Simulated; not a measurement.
# SeF₆+ (doublet): energies up the ladder

Aim: energies up the ladder, for SeF₆+ (doublet), with the cost of each level. Charge +1. Spin multiplicity 2.

Computed with an electronic-structure code (the levels named in each step, unless a step's input says otherwise).

## Step 1: Starting point

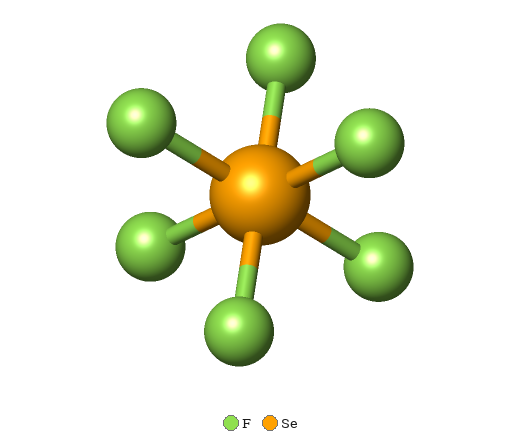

Start, viewed from a chosen angle; fluorine green, selenium orange.

As a file:

```xyz
7

F    -0.3291    1.3520   -0.9993
Se   -0.0001    0.0001    0.0000
F     1.5664    0.6164    0.3184
F     0.3291   -1.3520    0.9993
F    -0.6107    0.8527    1.3545
F    -1.5662   -0.6168   -0.3187
F     0.6109   -0.8524   -1.3547
```

## Step 2: A rough first relaxation, PBE-D4/def2-SVP

Input file input.yaml:

```yaml
crystal:
  periodic: [false, false, false]
  atoms:
    - { symbol: F, position_ang: [-0.32906, 1.35203, -0.9993] }
    - { symbol: Se, position_ang: [-0.00015, 8.0e-05, -1.0e-05] }
    - { symbol: F, position_ang: [1.56639, 0.61639, 0.31835] }
    - { symbol: F, position_ang: [0.32906, -1.35203, 0.9993] }
    - { symbol: F, position_ang: [-0.61068, 0.85273, 1.35455] }
    - { symbol: F, position_ang: [-1.56616, -0.61677, -0.31875] }
    - { symbol: F, position_ang: [0.61091, -0.85237, -1.35467] }
magnetization:
  spin_polarized: true
  initial_magnetization: 1
total_charge: 1
basis:
  gaussian: { orbitals: def2-SVP }
hamiltonian:
  xc: pbe
  dispersion: d4
relax:
  f_tol: 0.03
  max_steps: 200
```

Launch:

```bash
$ dft run input.yaml --threads 4 --pin off --max-ram 10240MiB --backend cpu --events-out ev --progress --plain --runs-dir out
```

What it wrote (excerpt; [...] marks lines left out):

```text
Warning: RAYON_NUM_THREADS=4 ignored (pool sized by the plan → 4); use --threads N
[...]
Functional definition: PBE
[...]
1234 factors; their error is unknown
[...]
mean field -81589.06517445 eV, -2998.3428421062 hartree, gradient 4.2e-6 eV, S^2 0.750951; 16 other end points of the search recorded, 0 dependent functions left out
[...]
reference -81589.06518661 eV, -2998.3428425531 hartree; 44, 43 occupied and 72, 73 virtual orbitals, 1234 factors
relax step   1: F+E_penalty+E_count = -81589.21546854 eV  Δ(F+E_penalty+E_count) = +0.000e0 eV  max|allowed force component| = 8.085e-1 eV/Å  Δτ_max = 0.0000 Å  (797 SCF iters, accepted)
[...]
Total energy: -81589.28844815 eV, -2998.3510472636 hartree
Atom 0 at    -0.335146     1.373909    -1.015043 Å, force    -0.004252     0.018050    -0.013478 eV/Å
Atom 1 at    -0.000070     0.000057    -0.000053 Å, force     0.001937    -0.000853    -0.000330 eV/Å
Atom 2 at     1.591480     0.626165     0.324329 Å, force     0.020306     0.008461     0.004084 eV/Å
Atom 3 at     0.335197    -1.373859     1.014898 Å, force     0.003976    -0.017729     0.013269 eV/Å
Atom 4 at    -0.620186     0.867030     1.376056 Å, force    -0.008532     0.011152     0.018237 eV/Å
Atom 5 at    -1.591354    -0.626334    -0.324558 Å, force    -0.021240    -0.008062    -0.003937 eV/Å
Atom 6 at     0.620390    -0.866909    -1.376158 Å, force     0.007805    -0.011019    -0.017844 eV/Å
Dipole moment:    -0.000011     0.000017    -0.000006 e Å
```

Wall time 26 s (4 threads of Intel Xeon 6975P-C (Granite Rapids), shared host); peak memory 0.33 GiB.

Relaxation path:

```
step  energy from step 1 (eV)  largest force component (eV/Å)
   1                   0.0000                          0.8085
   2                  -0.0542                          0.3994
   3                  -0.0730                          0.0212
```

Step 1 is the start.

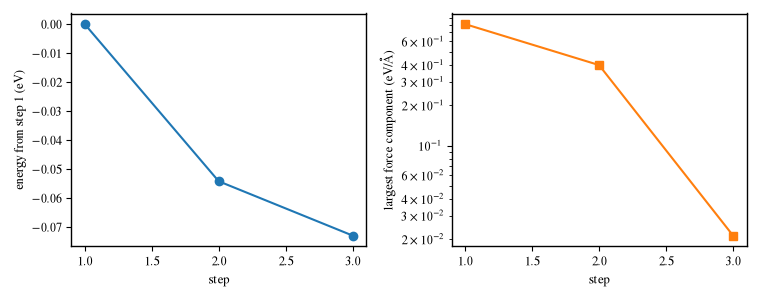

Energy and largest force along the relaxation.

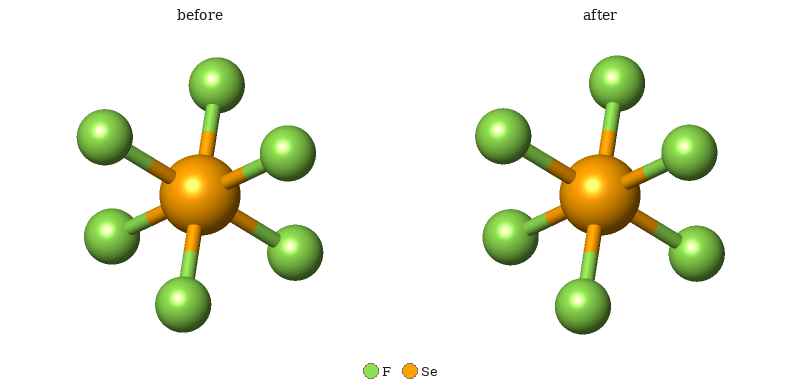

The structure before (left) and after (right) the relaxation, drawn at the same scale. The change is too small to see at this scale.

Before: Bond lengths: F1–Se2 1.713 Å, Se2–F3 1.713 Å, Se2–F4 1.713 Å, Se2–F5 1.713 Å, Se2–F6 1.713 Å, Se2–F7 1.713 Å. Angles (14 of 15 angles, heavy atoms first): F1–Se2–F3 90.0°, F1–Se2–F4 180.0°, F1–Se2–F5 90.0°, F1–Se2–F6 90.0°, F1–Se2–F7 90.0°, F3–Se2–F4 90.0°, F3–Se2–F5 90.0°, F3–Se2–F6 180.0°, F3–Se2–F7 90.0°, F4–Se2–F5 90.0°, F4–Se2–F6 90.0°, F4–Se2–F7 90.0°, F5–Se2–F6 90.0°, F5–Se2–F7 180.0°.

After: Bond lengths: F1–Se2 1.741 Å, Se2–F3 1.741 Å, Se2–F4 1.741 Å, Se2–F5 1.741 Å, Se2–F6 1.741 Å, Se2–F7 1.741 Å. Angles (14 of 15 angles, heavy atoms first): F1–Se2–F3 90.0°, F1–Se2–F4 180.0°, F1–Se2–F5 90.0°, F1–Se2–F6 90.0°, F1–Se2–F7 90.0°, F3–Se2–F4 90.0°, F3–Se2–F5 90.0°, F3–Se2–F6 180.0°, F3–Se2–F7 90.0°, F4–Se2–F5 90.0°, F4–Se2–F6 90.0°, F4–Se2–F7 90.0°, F5–Se2–F6 90.1°, F5–Se2–F7 180.0°.

## Step 3: Relaxation, PBE0-D4/def2-TZVPP

Input file input.yaml:

```yaml
crystal:
  periodic: [false, false, false]
  atoms:
    - { symbol: F, position_ang: [-0.3351458, 1.37390934, -1.01504274] }
    - { symbol: Se, position_ang: [-6.995e-05, 5.718e-05, -5.341e-05] }
    - { symbol: F, position_ang: [1.5914803, 0.62616491, 0.32432863] }
    - { symbol: F, position_ang: [0.33519655, -1.37385859, 1.0148978] }
    - { symbol: F, position_ang: [-0.6201863, 0.86703038, 1.37605621] }
    - { symbol: F, position_ang: [-1.59135447, -0.62633432, -0.32455814] }
    - { symbol: F, position_ang: [0.62038967, -0.86690889, -1.37615834] }
magnetization:
  spin_polarized: true
  initial_magnetization: 1
total_charge: 1
basis:
  gaussian: { orbitals: def2-TZVPP }
hamiltonian:
  xc: pbe0
  dispersion: d4
relax:
  f_tol: 0.002
  max_steps: 150
```

Launch:

```bash
$ dft run input.yaml --threads 4 --pin off --max-ram 10240MiB --backend cpu --events-out ev --progress --plain --runs-dir out
```

What it wrote:

```text
Warning: RAYON_NUM_THREADS=4 ignored (pool sized by the plan → 4); use --threads N
The last accepted step is kept in <dir> (removed where the run ends without a failure and the disk answers)
Engine: dft, x86_64-unknown-linux-gnu
Functional definition: PBE0
  parameter a = 0.25
  parameter kappa = 0.804
  parameter beta = 0.06672455060314922
  exchange = (1 - a)*pbe_x(kappa = kappa, mu = beta*pi^2/3) + a*exact_x
  correlation = pbe_c(beta = beta)
1348 factors; their error is unknown
mean field evaluation 1: about -81607.1926 eV, gradient 6.2e1 eV
mean field evaluation 2: about -81585.5007 eV, gradient 1.1e2 eV
mean field evaluation 4: about -81617.3645 eV, gradient 6.2e0 eV
mean field evaluation 8: about -81617.4744 eV, gradient 1.8e-1 eV
mean field evaluation 16: about -81617.9324 eV, gradient 5.2e-2 eV
mean field evaluation 32: about -81617.9365 eV, gradient 2.3e-6 eV
mean field evaluation 64: about -81617.9365 eV, gradient 2.7e-2 eV
mean field evaluation 96: about -81617.9359 eV, gradient 4.3e-2 eV
mean field evaluation 128: about -81617.9365 eV, gradient 7.7e-4 eV
mean field -81617.93653578 eV, -2999.4038450654 hartree, gradient 4.0e-6 eV, S^2 0.754732; 12 other end points of the search recorded, 0 dependent functions left out
the calculation of the forces begins
reference -81617.93655125 eV, -2999.4038456339 hartree; 44, 43 occupied and 190, 191 virtual orbitals, 1348 factors
relax step   1: F+E_penalty+E_count = -81618.05987842 eV  Δ(F+E_penalty+E_count) = +0.000e0 eV  max|allowed force component| = 1.494e0 eV/Å  Δτ_max = 0.0000 Å  (774 SCF iters, accepted)
these checks for a lower state are left out or cut short: starts, cluster_reference, orbital_swaps, neighbouring_geometries, increment
1348 factors; their error is unknown
mean field -81618.14800620 eV, -2999.4116164602 hartree, gradient 5.3e-8 eV, S^2 0.754547; 0 other end points of the search recorded, 0 dependent functions left out
the calculation of the forces begins
reference -81618.14802159 eV, -2999.4116170258 hartree; 44, 43 occupied and 190, 191 virtual orbitals, 1348 factors
relax step   2: F+E_penalty+E_count = -81618.27224525 eV  Δ(F+E_penalty+E_count) = -2.124e-1 eV  max|allowed force component| = 7.785e-1 eV/Å  Δτ_max = 0.0282 Å  (130 SCF iters, accepted)
these checks for a lower state are left out or cut short: starts, cluster_reference, orbital_swaps, neighbouring_geometries, increment
1348 factors; their error is unknown
mean field evaluation 160: about -81618.2134 eV, gradient 2.4e-5 eV
mean field -81618.21344654 eV, -2999.4140213481 hartree, gradient 6.3e-6 eV, S^2 0.754361; 0 other end points of the search recorded, 0 dependent functions left out
the calculation of the forces begins
reference -81618.21346184 eV, -2999.4140219107 hartree; 44, 43 occupied and 190, 191 virtual orbitals, 1348 factors
relax step   3: F+E_penalty+E_count = -81618.33858095 eV  Δ(F+E_penalty+E_count) = -6.634e-2 eV  max|allowed force component| = 1.063e-1 eV/Å  Δτ_max = 0.0289 Å  (71 SCF iters, accepted)
[... from here on, the SCF cycles and remarks between the steps are left out ...]
relax step   4: F+E_penalty+E_count = -81618.33968813 eV  Δ(F+E_penalty+E_count) = -1.107e-3 eV  max|allowed force component| = 3.306e-3 eV/Å  Δτ_max = 0.0033 Å  (77 SCF iters, accepted)
relax step   5: F+E_penalty+E_count = -81618.33968902 eV  Δ(F+E_penalty+E_count) = -8.869e-7 eV  max|allowed force component| = 3.717e-3 eV/Å  Δτ_max = 0.0001 Å  (62 SCF iters, accepted)
relax step   6: F+E_penalty+E_count = -81618.33968925 eV  Δ(F+E_penalty+E_count) = -2.286e-7 eV  max|allowed force component| = 4.367e-3 eV/Å  Δτ_max = 0.0000 Å  (61 SCF iters, accepted)
relax step   7: F+E_penalty+E_count = -81618.33968955 eV  Δ(F+E_penalty+E_count) = -2.991e-7 eV  max|allowed force component| = 5.051e-3 eV/Å  Δτ_max = 0.0000 Å  (118 SCF iters, accepted)
relax step   8: F+E_penalty+E_count = -81618.33969327 eV  Δ(F+E_penalty+E_count) = -3.723e-6 eV  max|allowed force component| = 8.743e-3 eV/Å  Δτ_max = 0.0004 Å  (126 SCF iters, accepted)
relax step   9: F+E_penalty+E_count = -81618.33970830 eV  Δ(F+E_penalty+E_count) = -1.503e-5 eV  max|allowed force component| = 1.504e-2 eV/Å  Δτ_max = 0.0007 Å  (132 SCF iters, accepted)
relax step  10: F+E_penalty+E_count = -81618.33977089 eV  Δ(F+E_penalty+E_count) = -6.259e-5 eV  max|allowed force component| = 2.842e-2 eV/Å  Δτ_max = 0.0014 Å  (149 SCF iters, accepted)
relax step  11: F+E_penalty+E_count = -81618.34002652 eV  Δ(F+E_penalty+E_count) = -2.556e-4 eV  max|allowed force component| = 5.609e-2 eV/Å  Δτ_max = 0.0027 Å  (89 SCF iters, accepted)
relax step  12: F+E_penalty+E_count = -81618.34109202 eV  Δ(F+E_penalty+E_count) = -1.066e-3 eV  max|allowed force component| = 1.116e-1 eV/Å  Δτ_max = 0.0050 Å  (151 SCF iters, accepted)
relax step  13: F+E_penalty+E_count = -81618.34577546 eV  Δ(F+E_penalty+E_count) = -4.683e-3 eV  max|allowed force component| = 3.095e-1 eV/Å  Δτ_max = 0.0090 Å  (105 SCF iters, accepted)
relax step  14: F+E_penalty+E_count = -81618.36707538 eV  Δ(F+E_penalty+E_count) = -2.130e-2 eV  max|allowed force component| = 7.316e-1 eV/Å  Δτ_max = 0.0150 Å  (123 SCF iters, accepted)
relax step  15: F+E_penalty+E_count = -81618.43791884 eV  Δ(F+E_penalty+E_count) = -7.084e-2 eV  max|allowed force component| = 1.229e0 eV/Å  Δτ_max = 0.0271 Å  (113 SCF iters, accepted)
relax step  16: F+E_penalty+E_count = -81618.53547816 eV  Δ(F+E_penalty+E_count) = -9.756e-2 eV  max|allowed force component| = 1.896e0 eV/Å  Δτ_max = 0.0425 Å  (91 SCF iters, accepted)
relax step  17: F+E_penalty+E_count = -81618.67045040 eV  Δ(F+E_penalty+E_count) = -1.350e-1 eV  max|allowed force component| = 1.755e0 eV/Å  Δτ_max = 0.0509 Å  (83 SCF iters, accepted)
relax step  18: F+E_penalty+E_count = -81618.80420818 eV  Δ(F+E_penalty+E_count) = -1.338e-1 eV  max|allowed force component| = 1.151e0 eV/Å  Δτ_max = 0.0562 Å  (74 SCF iters, accepted)
relax step  19: F+E_penalty+E_count = -81618.82110629 eV  Δ(F+E_penalty+E_count) = -1.690e-2 eV  max|allowed force component| = 1.135e0 eV/Å  Δτ_max = 0.1923 Å  (50 SCF iters, accepted)
relax step  20: F+E_penalty+E_count = -81618.76332913 eV  Δ(F+E_penalty+E_count) = +5.778e-2 eV  max|allowed force component| = 7.457e-1 eV/Å  Δτ_max = 0.2000 Å  (61 SCF iters, rejected (line search))
relax step  21: F+E_penalty+E_count = -81618.93644486 eV  Δ(F+E_penalty+E_count) = -1.153e-1 eV  max|allowed force component| = 1.597e-1 eV/Å  Δτ_max = 0.0933 Å  (49 SCF iters, accepted)
relax step  22: F+E_penalty+E_count = -81618.93887355 eV  Δ(F+E_penalty+E_count) = -2.429e-3 eV  max|allowed force component| = 8.066e-2 eV/Å  Δτ_max = 0.0098 Å  (50 SCF iters, accepted)
relax step  23: F+E_penalty+E_count = -81618.93915141 eV  Δ(F+E_penalty+E_count) = -2.779e-4 eV  max|allowed force component| = 6.204e-2 eV/Å  Δτ_max = 0.0038 Å  (51 SCF iters, accepted)
relax step  24: F+E_penalty+E_count = -81618.93946112 eV  Δ(F+E_penalty+E_count) = -3.097e-4 eV  max|allowed force component| = 5.288e-2 eV/Å  Δτ_max = 0.0035 Å  (52 SCF iters, accepted)
relax step  25: F+E_penalty+E_count = -81618.93159935 eV  Δ(F+E_penalty+E_count) = +7.862e-3 eV  max|allowed force component| = 9.221e-1 eV/Å  Δτ_max = 0.0893 Å  (74 SCF iters, rejected (line search))
relax step  26: F+E_penalty+E_count = -81618.94473273 eV  Δ(F+E_penalty+E_count) = -5.272e-3 eV  max|allowed force component| = 1.346e-1 eV/Å  Δτ_max = 0.0446 Å  (52 SCF iters, accepted)
relax step  27: F+E_penalty+E_count = -81618.96256757 eV  Δ(F+E_penalty+E_count) = -1.783e-2 eV  max|allowed force component| = 5.116e-1 eV/Å  Δτ_max = 0.0811 Å  (71 SCF iters, accepted)
relax step  28: F+E_penalty+E_count = -81618.98540722 eV  Δ(F+E_penalty+E_count) = -2.284e-2 eV  max|allowed force component| = 6.443e-1 eV/Å  Δτ_max = 0.0943 Å  (76 SCF iters, accepted)
relax step  29: F+E_penalty+E_count = -81618.80594420 eV  Δ(F+E_penalty+E_count) = +1.795e-1 eV  max|allowed force component| = 1.762e0 eV/Å  Δτ_max = 0.1613 Å  (59 SCF iters, rejected (line search))
relax step  30: F+E_penalty+E_count = -81618.96554248 eV  Δ(F+E_penalty+E_count) = +1.986e-2 eV  max|allowed force component| = 6.949e-1 eV/Å  Δτ_max = 0.0793 Å  (73 SCF iters, rejected (line search))
relax step  31: F+E_penalty+E_count = -81619.01798581 eV  Δ(F+E_penalty+E_count) = -3.258e-2 eV  max|allowed force component| = 4.215e-1 eV/Å  Δτ_max = 0.0385 Å  (69 SCF iters, accepted)
relax step  32: F+E_penalty+E_count = -81619.07003906 eV  Δ(F+E_penalty+E_count) = -5.205e-2 eV  max|allowed force component| = 4.061e-1 eV/Å  Δτ_max = 0.0979 Å  (78 SCF iters, accepted)
relax step  33: F+E_penalty+E_count = -81619.11174276 eV  Δ(F+E_penalty+E_count) = -4.170e-2 eV  max|allowed force component| = 6.342e-1 eV/Å  Δτ_max = 0.1500 Å  (141 SCF iters, accepted)
relax step  34: F+E_penalty+E_count = -81619.11972149 eV  Δ(F+E_penalty+E_count) = -7.979e-3 eV  max|allowed force component| = 3.419e-1 eV/Å  Δτ_max = 0.0827 Å  (278 SCF iters, accepted)
relax step  35: F+E_penalty+E_count = -81619.04648074 eV  Δ(F+E_penalty+E_count) = +7.324e-2 eV  max|allowed force component| = 2.508e0 eV/Å  Δτ_max = 0.1826 Å  (79 SCF iters, rejected (line search))
relax step  36: F+E_penalty+E_count = -81619.12553626 eV  Δ(F+E_penalty+E_count) = -5.815e-3 eV  max|allowed force component| = 5.314e-2 eV/Å  Δτ_max = 0.0913 Å  (146 SCF iters, accepted)
relax step  37: F+E_penalty+E_count = -81619.12882548 eV  Δ(F+E_penalty+E_count) = -3.289e-3 eV  max|allowed force component| = 6.378e-2 eV/Å  Δτ_max = 0.0331 Å  (156 SCF iters, accepted)
relax step  38: F+E_penalty+E_count = -81619.12810736 eV  Δ(F+E_penalty+E_count) = +7.181e-4 eV  max|allowed force component| = 2.571e-2 eV/Å  Δτ_max = 0.0241 Å  (122 SCF iters, rejected (line search))
relax step  39: F+E_penalty+E_count = -81619.12874022 eV  Δ(F+E_penalty+E_count) = +8.527e-5 eV  max|allowed force component| = 4.653e-2 eV/Å  Δτ_max = 0.0115 Å  (123 SCF iters, rejected (line search))
relax step  40: F+E_penalty+E_count = -81619.12900836 eV  Δ(F+E_penalty+E_count) = -1.829e-4 eV  max|allowed force component| = 1.168e-2 eV/Å  Δτ_max = 0.0056 Å  (115 SCF iters, accepted)
relax step  41: F+E_penalty+E_count = -81619.12901648 eV  Δ(F+E_penalty+E_count) = -8.119e-6 eV  max|allowed force component| = 3.629e-3 eV/Å  Δτ_max = 0.0016 Å  (129 SCF iters, accepted)
these checks for a lower state are left out or cut short: starts, cluster_reference, orbital_swaps, neighbouring_geometries, increment
1348 factors; their error is unknown
mean field evaluation 704: about -81619.0064 eV, gradient 9.5e-6 eV
mean field -81619.00636890 eV, -2999.4431607076 hartree, gradient 5.6e-8 eV, S^2 0.752605; 0 other end points of the search recorded, 0 dependent functions left out
the calculation of the forces begins
reference -81619.00638497 eV, -2999.4431612980 hartree; 44, 43 occupied and 190, 191 virtual orbitals, 1348 factors
relax step  42: F+E_penalty+E_count = -81619.12901716 eV  Δ(F+E_penalty+E_count) = -6.819e-7 eV  max|allowed force component| = 1.176e-3 eV/Å  Δτ_max = 0.0012 Å  (113 SCF iters, accepted)
1348 factors; their error is unknown
mean field evaluation 736: about -81619.0063 eV, gradient 3.5e-3 eV
mean field -81619.00636890 eV, -2999.4431607076 hartree, gradient 5.6e-8 eV, S^2 0.752605; 5 other end points of the search recorded, 0 dependent functions left out
the calculation of the forces begins
reference -81619.00638497 eV, -2999.4431612980 hartree; 44, 43 occupied and 190, 191 virtual orbitals, 1348 factors
Total energy: -81619.12903323 eV, -2999.4476685385 hartree
Atom 0 at    -0.330416     1.315829    -0.924813 Å, force     0.000584    -0.000595    -0.000750 eV/Å
Atom 1 at    -0.104636     0.137616     0.220646 Å, force    -0.000884     0.001176    -0.000486 eV/Å
Atom 2 at     1.497738     0.564663     0.271407 Å, force    -0.000595    -0.000030     0.000037 eV/Å
Atom 3 at     0.299474    -1.275094     0.990149 Å, force     0.000268    -0.000300    -0.000280 eV/Å
Atom 4 at    -0.713358     0.938028     1.503461 Å, force     0.000137    -0.000645     0.000736 eV/Å
Atom 5 at    -1.446539    -0.631912    -0.379102 Å, force     0.000555     0.000401     0.000387 eV/Å
Atom 6 at     0.798047    -1.049071    -1.682279 Å, force    -0.000063    -0.000008     0.000356 eV/Å
Dipole moment:     0.030561    -0.040189    -0.064288 e Å
```

Run time: 14 min. Hardware: 4 threads of Intel Xeon 6975P-C (Granite Rapids), shared host; peak memory 1.5 GiB.

Relaxation path:

```
step  energy from step 1 (eV)  largest force component (eV/Å)
   1                   0.0000                          1.4942
   2                  -0.2124                          0.7785
   3                  -0.2787                          0.1063
   4                  -0.2798                          0.0033
   5                  -0.2798                          0.0037
   6                  -0.2798                          0.0044
   7                  -0.2798                          0.0051
   8                  -0.2798                          0.0087
   9                  -0.2798                          0.0150
  10                  -0.2799                          0.0284
  11                  -0.2801                          0.0561
  12                  -0.2812                          0.1116
  13                  -0.2859                          0.3095
  14                  -0.3072                          0.7316
  15                  -0.3780                          1.2292
  16                  -0.4756                          1.8955
  17                  -0.6106                          1.7545
  18                  -0.7443                          1.1511
  19                  -0.7612                          1.1350
  20                  -0.7035                          0.7457
  21                  -0.8766                          0.1597
  22                  -0.8790                          0.0807
  23                  -0.8793                          0.0620
  24                  -0.8796                          0.0529
  25                  -0.8717                          0.9221
  26                  -0.8849                          0.1346
  27                  -0.9027                          0.5116
  28                  -0.9255                          0.6443
  29                  -0.7461                          1.7624
  30                  -0.9057                          0.6949
  31                  -0.9581                          0.4215
  32                  -1.0102                          0.4061
  33                  -1.0519                          0.6342
  34                  -1.0598                          0.3419
  35                  -0.9866                          2.5077
  36                  -1.0657                          0.0531
  37                  -1.0689                          0.0638
  38                  -1.0682                          0.0257
  39                  -1.0689                          0.0465
  40                  -1.0691                          0.0117
  41                  -1.0691                          0.0036
  42                  -1.0691                          0.0012
```

Step 1 is the start. Steps 20, 25, 29, 30, 35, 38, 39 were tried and not accepted.

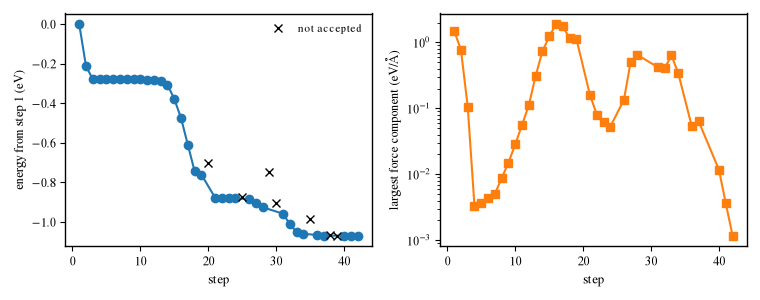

Energy and largest force along the relaxation.

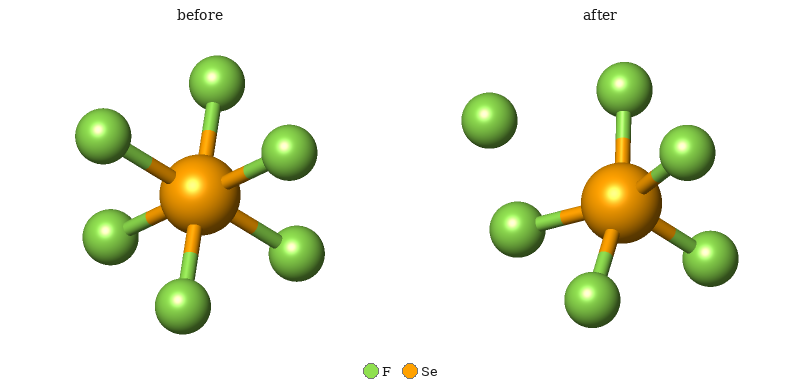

The structure before (left) and after (right) the relaxation, drawn at the same scale.

Before: Bond lengths: F1–Se2 1.741 Å, Se2–F3 1.741 Å, Se2–F4 1.741 Å, Se2–F5 1.741 Å, Se2–F6 1.741 Å, Se2–F7 1.741 Å. Angles (14 of 15 angles, heavy atoms first): F1–Se2–F3 90.0°, F1–Se2–F4 180.0°, F1–Se2–F5 90.0°, F1–Se2–F6 90.0°, F1–Se2–F7 90.0°, F3–Se2–F4 90.0°, F3–Se2–F5 90.0°, F3–Se2–F6 180.0°, F3–Se2–F7 90.0°, F4–Se2–F5 90.0°, F4–Se2–F6 90.0°, F4–Se2–F7 90.0°, F5–Se2–F6 90.1°, F5–Se2–F7 180.0°.

After: Bond lengths: F1–Se2 1.659 Å, Se2–F3 1.659 Å, Se2–F4 1.659 Å, Se2–F5 1.630 Å, Se2–F6 1.659 Å. Angles: F1–Se2–F3 88.3°, F1–Se2–F4 163.4°, F1–Se2–F5 98.3°, F1–Se2–F6 88.3°, F3–Se2–F4 88.3°, F3–Se2–F5 102.1°, F3–Se2–F6 155.7°, F4–Se2–F5 98.3°, F4–Se2–F6 88.3°, F5–Se2–F6 102.1°.

(Continued in part 2 of 2.)
